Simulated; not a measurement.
Run report: NbRu, single-point calculation

NbRu (F-43m, 2 atoms in the cell), computed with DFT PBE, scalar-relativistic, plane waves, PAW, no spin polarisation.

The structure was made by swapping elements on the sites of another compound; it need not be a known phase. It belongs to a series of runs on one base structure; here: zinc blende type (F-43m, No. 216). Figures and captions count atoms from 1; the log counts them from 0 in places.

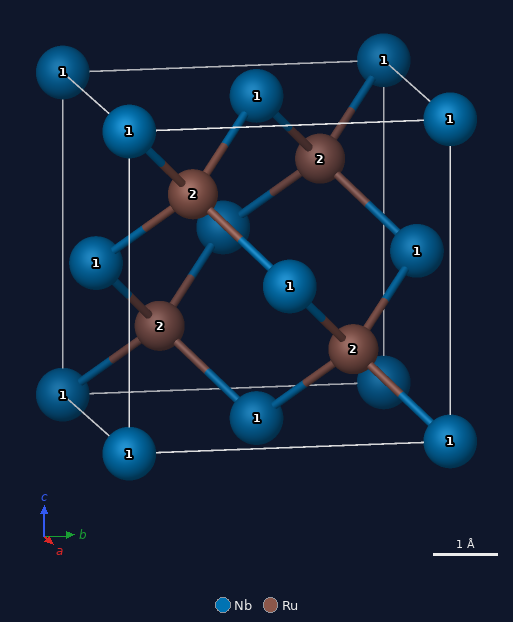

**Figure 1.** The structure (ball-and-stick view of the cell 4 times as large as that of the calculation, set on its symmetry axes, seen slightly off an axis; atoms are numbered from 1 in the order of the input).

**Input file**
```yaml
crystal:
  lattice:
    - [0.0, 2.575866785, 2.575866785]
    - [2.575866785, 0.0, 2.575866785]
    - [2.575866785, 2.575866785, 0.0]
  atoms:
    - { symbol: Nb, position: [0.0, 0.0, 0.0] }
    - { symbol: Ru, position: [0.75, 0.75, 0.75] }
basis:
  ecutwfc: 420
kpoints:
  mp_grid: { grid: [6, 6, 6] }
hamiltonian:
  xc: pbe
scf:
  occupations: { method: gaussian, width: 0.1 }
  lower_state_search: "off"
output:
  forces: true
  stress: true
  eigenvalues: true
```

Run on 1 thread of INTEL XEON PLATINUM @ 2.10GHz (Emerald Rapids), 24 GiB of memory available, shared host.

Command:
```bash
dft run input.yaml --threads 1 --pin off --max-ram 2560MiB --backend cpu --events-out ev --progress --plain --runs-dir out
```

**Log**
```
Engine: dft, x86_64-unknown-linux-gnu
Pseudopotentials: kind: paw
Pseudopotential: Nb, paw, valence charge 13, recommended cutoff 420 eV (normal), Nb.paw
Pseudopotential: Ru, paw, valence charge 16, recommended cutoff 420 eV (normal), Ru.paw
Functional definition: PBE
  parameter kappa = 0.804
  parameter beta = 0.06672455060314922
  exchange = pbe_x(kappa = kappa, mu = beta*pi^2/3)
  correlation = pbe_c(beta = beta)
Crystal: 2 atoms, lattice volume = 34.182 Å³
Basis set: ecut = 420 eV, 645 PW (Γ), exchange–correlation on 50×50×50 points (8 copies of the dense FFT grid, shifted against one another)
Bands: 19, of which v1, the nominal top of the filled ones, is band 15 counted from 1 (14 counted from 0)
Symmetry: 24 space group operations
Space group: F-43m (ITA 216), of the structure as read, at distance tolerance 3.2e-5 Å
k-points: 16 of 216 (time reversal used)
Non-local potential: Nb, projectors of the file, l = 0: 3, l = 1: 2, l = 2: 2, l = 3: 1
Non-local potential: Ru, projectors of the file, l = 0: 3, l = 1: 2, l = 2: 2, l = 3: 1
PAW form: soft (Blöchl's): semilocal exchange-correlation on the pseudo side does not see the compensation charge
PAW one-centre angular grid: Nb, 590 points (default); XC on 64 Gauss nodes
PAW one-centre angular grid: Ru, 590 points (default); XC on 64 Gauss nodes
Initial density: superposition of atomic densities (neutral atoms: chi_scale 0, normalization atom), corrected by the library's trained network
Initial wavefunctions: pseudopotential atomic-orbital guess
Functional: x = pbe(κ = 0.804, μ = 0.2195149727645171), c = pbe(β = 0.06672455060314922)
SCF iter   1: F=—  HF=-10426.615638 eV  |F-HF|=—  |Δ(HF+E_count)|=         —  Δρ=7.56e-3  dr2=1.08e-2  ethr=1.77e-3  ⟨swp⟩=5.1  Hψ=1465  notcnv=0
preconditioner: auto → none  [insulator: Δε(μ)=0.138 eV  Ē_g=5.940 eV  σ=0.100 eV  W_gap=0.60  n_scr=14 (ndim 8)  ℏωp=22.9 eV  f_vac=0.000  D(μ)=2.94/eV (n_scr^D=26)  ε∞_Penn≈15.9]
SCF iter   2: F=—  HF=-10426.621539 eV  |F-HF|=—  |Δ(HF+E_count)|=   5.90e-3  Δρ=3.46e-3  dr2=2.09e-3  ethr=3.71e-5  ⟨swp⟩=2.4  Hψ=634  notcnv=0
SCF iter   3: F=—  HF=-10426.621425 eV  |F-HF|=—  |Δ(HF+E_count)|=   1.13e-4  Δρ=4.38e-4  dr2=3.68e-5  ethr=7.21e-6  ⟨swp⟩=2.0  Hψ=530  notcnv=0
SCF iter   4: F=—  HF=-10426.621436 eV  |F-HF|=—  |Δ(HF+E_count)|=   1.12e-5  Δρ=1.32e-4  dr2=3.07e-6  ethr=1.27e-7  ⟨swp⟩=2.0  Hψ=536  notcnv=0
iter 5 did not close the SCF: its close was put off for the readings that it lacked (scf_convergence_deferred on its scf_iter line)
SCF iter   5: F=-10426.621438 eV  HF=-10426.621438 eV  |F-HF|=4.17e-8  |Δ(HF+E_count)|=   1.48e-6  Δρ=1.60e-5  dr2=2.16e-8  ethr=1.06e-8  ⟨swp⟩=2.0  Hψ=532  notcnv=0
SCF iter   6: F=-10426.621438 eV  HF=-10426.621438 eV  |F-HF|=5.74e-9  |Δ(HF+E_count)|=   3.54e-8  Δρ=4.23e-6  dr2=6.31e-9  ethr=7.46e-11  ⟨swp⟩=2.2  Hψ=1134  notcnv=0
SCF 1 converged in 6 iterations: F = -10426.621438 eV  dr2 = 6.31e-9
  greatest PAW one-centre occupation: 1.001 electrons in one spin orbital (limit 2), on the Ru atom at site 1 (counted from 0), in its partial waves of l = 0
```

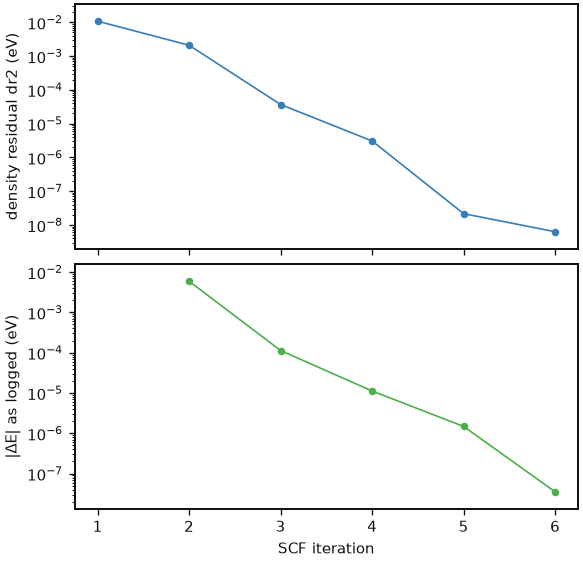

**Figure 2.** Convergence of the self-consistent field: density residual dr2 and size of the energy change against the SCF iteration. The residual falls at every step.

```
SCF converged after 6 iterations
Free energy (F): -10426.621438 eV
Harris-Foulkes:  -10426.621438 eV  (|F-HF|=5.74e-9)
Internal energy: -10426.606862 eV  (E = F + TS)
E sigma→0 (E₀):  -10426.614150 eV
Entropy (-TS):   -0.014576 eV (-7.288 meV/atom)
Fermi energy:    18.791464 eV
--- Per-component energies (eV) ---
  E_band       = -195.620277
  E_kinetic    = 936.030265
  E_local      = -2664.047107  (includes V_loc(G=0)·N_el)
  E_nonlocal   = 474.422955
  E_hartree    = 927.850116
  E_xc         = -371.374578
  E_vxc        = -459.223167  (∫ρ·V_xc dr)
  E_paw        = -6540.031478  (= ΣΔE_a)
  E_vpaw       = -338.500806  (= ΣTr[D̂ρ^β])
  E_aug_tail   = -0.000165  (compensation charges beyond the density's cutoff)
  E_ewald      = -3189.456870
  E_smearing   = -0.014576  (= −TS)
  E_closure    = 0.000000  (closes the sum)
  Σ components = -10426.621438   (vs F -10426.621438, Δ=0.00e0)
--- Forces (eV/Å), atoms counted from 1 ---
  atom   1  Nb     0.00000000    -0.00000000    -0.00000000
  atom   2  Ru    -0.00000000     0.00000000    -0.00000000
  max |Σ_I F_I| component: 2.22e-16 eV/Å
--- Stress (GPa, compression-positive) ---
       67.183625       0.000000       0.000000
       -0.000000      67.183625      -0.000000
        0.000000      -0.000000      67.183625
  P = ⅓ Tr σ = 67.1836 GPa (671.836 kbar)
--- Band table (eV; the first three rows and the last of 16) ---
  k-point 0: bands = ["-53.7983", "-36.0194", "-24.0808", "-24.0808", "-24.0808", "-12.2894", "-12.2894", "-12.2894", "12.5764", "14.3423", "14.3423", "15.9504", "15.9504", "15.9504", "19.7288", "19.7288", "19.7288", "23.7975", "23.7975"]
  k-point 1: bands = ["-53.7955", "-36.0385", "-24.0890", "-24.0890", "-24.0599", "-12.2956", "-12.2701", "-12.2701", "13.1839", "14.1746", "14.1746", "15.8759", "16.2658", "16.2658", "18.9156", "19.7022", "19.7022", "23.6669", "23.6669"]
  k-point 2: bands = ["-53.7897", "-36.0765", "-24.1051", "-24.1051", "-24.0190", "-12.3033", "-12.2316", "-12.2316", "14.2053", "14.2757", "14.2757", "16.0248", "16.0248", "16.0293", "18.0284", "20.2736", "20.2736", "23.3145", "23.3145"]
  k-point 15: bands = ["-53.7830", "-36.1201", "-24.1650", "-24.1551", "-23.8975", "-12.3940", "-12.1658", "-12.1232", "13.2265", "13.2652", "15.7287", "15.8315", "16.8624", "18.5302", "18.5982", "19.2881", "22.6066", "23.6893", "23.9568"]
```

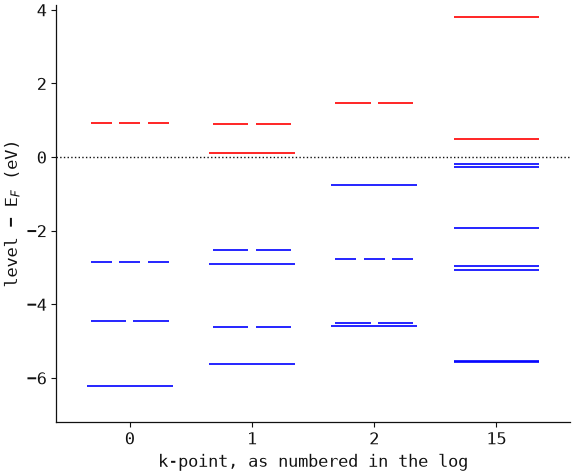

**Figure 3.** Kohn–Sham levels near the Fermi level (dotted) at the few k-points that the log prints; levels within 0.02 eV of each other stand side by side. The system is metallic on the full mesh.

**Key numbers**

| quantity | value |
| --- | --- |
| outcome | converged |
| space group (tolerance 0.01 Å) | F-43m (216) |
| electrons treated | 29 |
| free energy | −10426.6214 eV |
| Fermi energy | 18.791 eV |
| gap on the k-point mesh | none (metallic) |
| pressure | 67.18 GPa |
| largest force (length of the vector) | under 0.001 eV/Å |
| wall time | 0.81 s |
| peak memory | 0.36 GiB |

**Remarks**

The cell is under a pressure of 67 GPa at this level, so it is not at its equilibrium volume.
